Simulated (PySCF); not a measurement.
# CISD/STO-3G run of CHO+ (SMILES C#[O+])

What is the vertical singlet–triplet gap of CHO+ at CISD/STO-3G? Input form: a Python script.

Program for the calculation: PySCF 2.14.0.

14 further runs of the same task are left out: 6 that didn't finish, 8 set aside as unsound or not needed.

## Step 1: The structure to begin with

CHO+: 3 atoms, total charge +1, spin state singlet. As SMILES, `C#[O+]`. The shape is that of a GFN2-xTB optimisation.

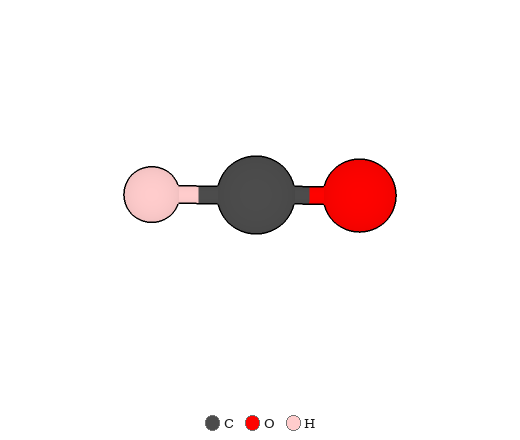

The structure, seen from a chosen angle (carbon dark grey, oxygen red, hydrogen pink).

## Step 2: The energy at CISD/STO-3G

Contents of job.py:

```python
from pyscf import gto, ci

mol = gto.Mole()
mol.atom = [
    ('C', (0.000660, 0.002380, 0.000800)),
    ('O', (0.164200, 1.060720, 0.207090)),
    ('H', (-0.164860, -1.063100, -0.207890)),
]
mol.charge = 1
mol.max_memory = 1860
mol.spin = 0
mol.basis = 'sto-3g'
mol.verbose = 3
mol.build()

mf = mol.RHF()
mf.conv_tol = 1e-10
mf.kernel()
if not mf.converged:
    mf = mf.newton().run(mf.mo_coeff, mf.mo_occ)

cisd = ci.CISD(mf, frozen=2)
cisd.kernel()
energy = cisd.e_tot
print('Final energy', energy)
```

Started as:

```console
$ OMP_NUM_THREADS=1 python job.py
```

The log of the run:

```text
converged SCF energy = -111.497123342001
E(RCISD) = -111.6421024699688  E_corr = -0.1449791279676567
Final energy -111.64210246996882
```

It took 0.66 s on 1 thread of Arm Neoverse V2, shared host; peak memory 0.12 GiB.

## Step 3: The triplet at the same level

Contents of calc.py:

```python
from pyscf import gto, ci

mol = gto.Mole()
mol.atom = 'C 0.000660 0.002380 0.000800; O 0.164200 1.060720 0.207090; H -0.164860 -1.063100 -0.207890'
mol.basis = 'sto-3g'
mol.verbose = 3
mol.charge = 1
mol.max_memory = 1860
mol.spin = 2
mol.build()

mf = mol.UHF()
mf.conv_tol = 1e-10
mf.kernel()
if not mf.converged:
    mf = mf.newton().run(mf.mo_coeff, mf.mo_occ)

cisd = ci.CISD(mf, frozen=2)
cisd.kernel()
etot = cisd.e_tot
print(f'total energy: {etot:.8f} hartree')
```

Started as:

```console
$ OMP_NUM_THREADS=1 python calc.py
```

The log of the run:

```text
WARN: HOMO 0.173534451258321 >= LUMO -0.541543999450441

converged SCF energy = -111.230270098068  <S^2> = 2.0132358  2S+1 = 3.0088109
E(UCISD) = -111.3185065167952  E_corr = -0.08823641872761198
total energy: -111.31850652 hartree
```

Wall time 0.83 s (1 thread of Arm Neoverse V2, shared host); peak memory 0.11 GiB.

## Step 4: Outcome

Level: CISD/STO-3G, 2 core orbitals frozen.

| quantity | value |
| --- | --- |
| singlet: total energy | -111.64210 Eh |
| singlet: HOMO energy (Hartree–Fock orbitals) | -27.18 eV |
| singlet: LUMO energy (Hartree–Fock orbitals) | -3.64 eV |
| singlet: HOMO–LUMO gap (Hartree–Fock orbitals) | 23.53 eV |
| singlet: correlation energy (2 core orbitals frozen) | -145.0 mEh |
| triplet: total energy | -111.31851 Eh |
| triplet: HOMO energy (Hartree–Fock orbitals) (highest over α and β) | -19.33 eV |
| triplet: LUMO energy (Hartree–Fock orbitals) (lowest over α and β) | -10.61 eV |
| triplet: correlation energy (2 core orbitals frozen) | -88.2 mEh |
| triplet: ⟨S²⟩ of the reference determinant | 2.013 |
| vertical energy of the triplet above the singlet | 8.805 eV |

At this shape the triplet lies 8.81 eV (203 kcal/mol) above the singlet. In a minimal basis such a difference can be off by several eV, whatever the method. Mulliken charges (singlet) of the mean-field density run from +0.10 on O2 to +0.53 on C1.
